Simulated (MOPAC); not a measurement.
## Run report: CH4MgO, polarizability calculation

CH4MgO, computed with PM6-ORG, closed shell, dispersion built in (MOPAC 23.2.5).

The geometry comes from this level: PBE0-D4/def2-TZVP.

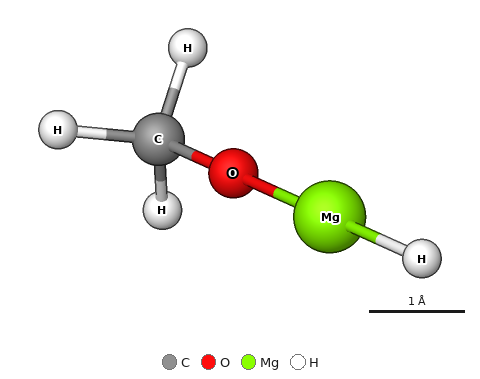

*The input geometry (ball-and-stick view, seen at a tilt). Sticks mark near contacts.*

Key numbers

```csv
quantity,value
outcome,converged
heat of formation,−42.43 kcal/mol
basis functions,16
HOMO,−9.15 eV
LUMO,0.59 eV
dipole moment,0.96 D
hardware,"1 thread of Arm Neoverse V2, 24 GiB of memory available, shared host"
peak memory,0.11 GiB
```

Remarks

MOPAC's energies along a path are heats of formation.

The input (job.mop)
```
PM6-ORG STATIC 1SCF AUX(PRECISION=6) T=10M THREADS=1
CH4MgO
C[O][MgH]
C -0.635000 1 0.951300 1 -0.089400 1
O 0.128300 1 -0.189100 1 0.009300 1
Mg 1.107300 1 -1.649800 1 0.135000 1
H -0.913300 1 1.167900 1 -1.131200 1
H -0.101600 1 1.834300 1 0.291900 1
H -1.570400 1 0.867800 1 0.483200 1
H 2.046100 1 -3.050400 1 0.255500 1
```

Launch command:
```bash
mopac job.mop
```

The program's output
```
MOPAC v23.2.5
PM6-ORG CALCULATION RESULTS

 *  PM6-ORG    - The PM6-ORG Hamiltonian to be used
 *  STATIC     - CALCULATE STATIC FIELD POLARIZABILITIES
 *  1SCF       - DO 1 SCF AND THEN STOP
 *  THREADS=1  - MULTI-THREADING NOT USED
 *  AUX        - OUTPUT AUXILIARY INFORMATION
PM6-ORG STATIC 1SCF AUX(PRECISION=6) T=10M THREADS=1
 CH4MgO
 C[O][MgH]
   ATOM   CHEMICAL          X               Y               Z
  NUMBER   SYMBOL      (ANGSTROMS)     (ANGSTROMS)     (ANGSTROMS)

     1       C         -0.63500000  *   0.95130000  *  -0.08940000  *
     2       O          0.12830000  *  -0.18910000  *   0.00930000  *
     3      Mg          1.10730000  *  -1.64980000  *   0.13500000  *
     4       H         -0.91330000  *   1.16790000  *  -1.13120000  *
     5       H         -0.10160000  *   1.83430000  *   0.29190000  *
     6       H         -1.57040000  *   0.86780000  *   0.48320000  *
     7       H          2.04610000  *  -3.05040000  *   0.25550000  *

          CARTESIAN COORDINATES

    NO.       ATOM           X           Y           Z

     1         C         -0.6350      0.9513     -0.0894
     2         O          0.1283     -0.1891      0.0093
     3        Mg          1.1073     -1.6498      0.1350
     4         H         -0.9133      1.1679     -1.1312
     5         H         -0.1016      1.8343      0.2919
     6         H         -1.5704      0.8678      0.4832
     7         H          2.0461     -3.0504      0.2555

           Empirical Formula: C H4 O Mg  =     7 atoms

      MOLECULAR POINT GROUP   :   C3v

      RHF CALCULATION, NO. OF DOUBLY OCCUPIED LEVELS = 8

 -------------------------------------------------------------------------------
 PM6-ORG STATIC 1SCF AUX(PRECISION=6) T=10M THREADS=1
 CH4MgO
 C[O][MgH]

     1SCF WAS SPECIFIED, SO BFGS WAS NOT USED
     SCF FIELD WAS ACHIEVED

                              PM6-ORG CALCULATION

          FINAL HEAT OF FORMATION =        -42.43113 KCAL/MOL =    -177.53186 KJ/MOL

          COSMO AREA              =         96.54 SQUARE ANGSTROMS
          COSMO VOLUME            =         74.32 CUBIC ANGSTROMS

          IONIZATION POTENTIAL    =          9.154476 EV
          HOMO LUMO ENERGIES (EV) =         -9.154  0.591
          NO. OF FILLED LEVELS    =          8
          MOLECULAR WEIGHT        =         56.3470         POINT GROUP:  C3v

          MOLECULAR DIMENSIONS (Angstroms)

            Atom       Atom       Distance
            H     7    H     6     5.33697
            H     4    H     5     1.76866
            H     7    H     4     1.50323

          SCF CALCULATIONS        =          1

          WALL-CLOCK TIME         =      0.008 SECONDS
          COMPUTATION TIME        =      0.008 SECONDS

   ATOM   CHEMICAL          X               Y               Z
  NUMBER   SYMBOL      (ANGSTROMS)     (ANGSTROMS)     (ANGSTROMS)

     1       C         -0.63500000  *   0.95130000  *  -0.08940000  *
     2       O          0.12830000  *  -0.18910000  *   0.00930000  *
     3      Mg          1.10730000  *  -1.64980000  *   0.13500000  *
     4       H         -0.91330000  *   1.16790000  *  -1.13120000  *
     5       H         -0.10160000  *   1.83430000  *   0.29190000  *
     6       H         -1.57040000  *   0.86780000  *   0.48320000  *
     7       H          2.04610000  *  -3.05040000  *   0.25550000  *

                             CARTESIAN COORDINATES

   1    C       -0.635000000     0.951300000    -0.089400000
   2    O        0.128300000    -0.189100000     0.009300000
   3   Mg        1.107300000    -1.649800000     0.135000000
   4    H       -0.913300000     1.167900000    -1.131200000
   5    H       -0.101600000     1.834300000     0.291900000
   6    H       -1.570400000     0.867800000     0.483200000
   7    H        2.046100000    -3.050400000     0.255500000

           Empirical Formula: C H4 O Mg  =     7 atoms

      MOLECULAR POINT GROUP   :   C3v

                  EIGENVALUES
 -36.38953 -22.73062 -14.56512 -14.56441 -14.30700 -10.12955  -9.15459  -9.15448
   0.59127   0.59128   2.40684   4.42685   6.28451   6.55338   7.09996   7.10049

              NET ATOMIC CHARGES AND DIPOLE CONTRIBUTIONS

  ATOM NO.   TYPE          CHARGE      No. of ELECS.   s-Pop       p-Pop
    1          C           0.316996        3.6830     0.95290     2.73011
    2          O          -0.770938        6.7709     1.80710     4.96384
    3         Mg           0.565682        1.4343     0.59799     0.83632
    4          H          -0.013329        1.0133     1.01333
    5          H          -0.013328        1.0133     1.01333
    6          H          -0.013318        1.0133     1.01332
    7          H          -0.071764        1.0718     1.07176
 DIPOLE           X         Y         Z       TOTAL
 POINT-CHG.     1.027    -1.530     0.131     1.847
 HYBRID        -1.560     2.327    -0.200     2.808
 SUM           -0.533     0.796    -0.069     0.961

          ATOMIC ORBITAL ELECTRON POPULATIONS

     Atom    s        px        py        pz
    1  C   0.95290   0.91724   0.81030   1.00257
    2  O   1.80710   1.66934   1.45026   1.84424
    3 Mg   0.59799   0.26790   0.43260   0.13582
    4  H   1.01333
    5  H   1.01333
    6  H   1.01332
    7  H   1.07176

    THE F-F METHOD IS PERFORMED USING BOTH AN ENERGY
    AND DIPOLE MOMENT EXPANSION.  THESE RESULTS ARE
    LISTED BELOW AS "H.o.F." AND "Dipole", RESPECTIVELY.

          MOLECULAR WEIGHT =   56.35

          ROTATIONAL CONSTANTS IN CM(-1)

          A =    5.34680348   B =    0.15197367   C =    0.15197362

           PRINCIPAL MOMENTS OF INERTIA IN UNITS OF 10**(-40)*GRAM-CM**2

          A =        5.2354   B =      184.1947   C =      184.1948

 ROTATION MATRIX FOR ORIENTATION OF MOLECULE:

         0.555135    0.224522   -0.800884
        -0.828685    0.232026   -0.509358
         0.071464    0.946443    0.314863

          CARTESIAN COORDINATES

    NO.       ATOM         X         Y         Z

     1         C       -1.8090   -0.0001   -0.0002
     2         O       -0.4332    0.0001    0.0004
     3        Mg        1.3298   -0.0000   -0.0001
     4         H       -2.2174   -0.9983   -0.2157
     5         H       -2.2174    0.6854   -0.7571
     6         H       -2.2181    0.3125    0.9717
     7         H        3.0202   -0.0002   -0.0006

 ENERGY OF "REORIENTED" SYSTEM WITHOUT FIELD:      -42.43113 Kcal/mol

 APPLIED ELECTRIC FIELD MAGNITUDE:         0.10284 VOLTS PER ANGSTROM
    Step  1 of 36 done (+X)
    Step  2 of 36 done (-X)
    Step  3 of 36 done (+2X)
    Step  4 of 36 done (-2X)
    Step  5 of 36 done (+Y)
    Step  6 of 36 done (-Y)
    Step  7 of 36 done (+2Y)
    Step  8 of 36 done (-2Y)
    Step  9 of 36 done (+Y+X)

                     H.o.F.         Dipole

     X              0.377973       0.377913
     Y              0.000049       0.000019
     X              0.000133       0.000098

 MAGNITUDE:         0.377973       0.377913  (A.U.)
                    0.960711       0.960560  (DEBYE)

 Polarizability Tensor from Heat of Formation:

                     1          2          3
 ------------------------------------------
          1  42.139445
          2  -0.001415  22.422556
          3  -0.003354   0.003395  22.426581

    ROOT NO.    1           2           3

            22.42062    22.42851    42.13945

         1  -0.00002     0.00018    -1.00000
         2   0.86887     0.49503     0.00007
         3  -0.49503     0.86887     0.00017

 Polarizability Tensor from Dipole Moment:

                     1          2          3
 ------------------------------------------
          1  42.053266
          2  -0.014637  22.422294
          3   0.008497   0.006209  22.426222

    ROOT NO.    1           2           3

            22.41773    22.43077    42.05328

         1   0.00086     0.00009    -1.00000
         2   0.80678     0.59085     0.00075
         3  -0.59085     0.80678    -0.00043

 Average Polarizability from:     H.o.F         Dipole
                               28.996194      28.967261  A.U.
                                4.296656       4.292369  ANG.**3
                            8.593080D-24   8.584506D-24  ESU

 *                    *
 * JOB ENDED NORMALLY *
 *                    *

 TOTAL JOB TIME:             0.08 SECONDS

 == MOPAC DONE ==
```

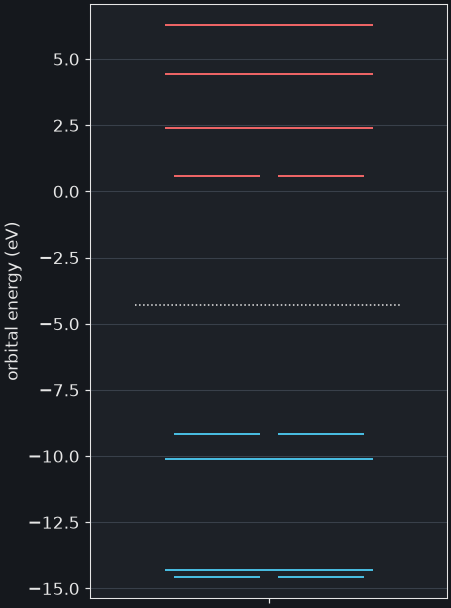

*Orbital energies near the frontier; the dotted line parts filled from empty levels, and levels within 0.02 eV of each other stand side by side.*

Highest filled −9.15 eV, lowest empty 0.59 eV, 9.74 eV apart.
